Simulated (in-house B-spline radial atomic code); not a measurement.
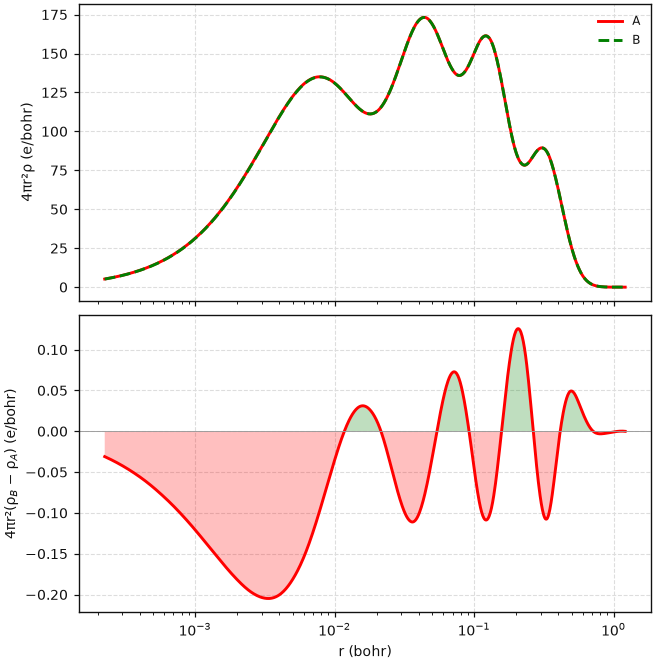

The actinium ion Ac³⁹⁺ in [Kr] 4d10 4f4 (high spin) was computed by two methods: BLYP; LDA (PW92). Both runs are scalar-relativistic, spin-polarised and spherical. Computed with an in-house B-spline radial code.

The plot shows both radial densities and the radial density of run B less that of run A; on the logarithmic r axis, areas aren't charges.

A is BLYP and B is LDA (PW92).

### How do the two densities differ?

B holds 0.018 electrons more than A where the difference is positive (most at r = 0.21 bohr) and as many fewer where it is negative (most at r = 0.0033 bohr), out of 50 electrons.

Two timed runs behind this took 0.16 s of wall time each, on one thread (processor not recorded).
